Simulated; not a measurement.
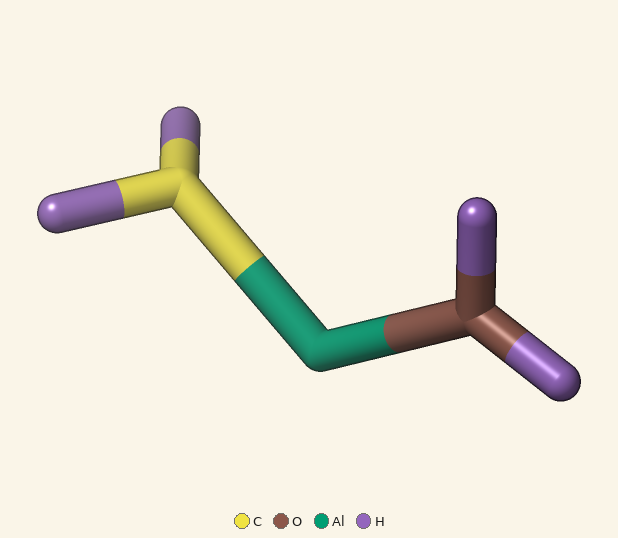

Charge +1, singlet. The computed structure is the end point of a PBE0-D4/def2-TZVP optimisation. No frequency run is at hand to confirm it as a minimum. Method: RKS PBE0-D4/def2-TZVPP.

What does the calculation give?

The species is CH₄AlO⁺.
- HOMO energy (Kohn–Sham orbital): −11.33 eV
- LUMO energy (Kohn–Sham orbital): −8.45 eV
- HOMO–LUMO gap: 2.88 eV
- dispersion correction: −6.7 kJ/mol

Run time: the PBE0-D4/def2-TZVPP run behind this (7 atoms in its input) took 2 s of wall time on 2 threads of Arm Neoverse V2. The host was shared, and the program was a development build.
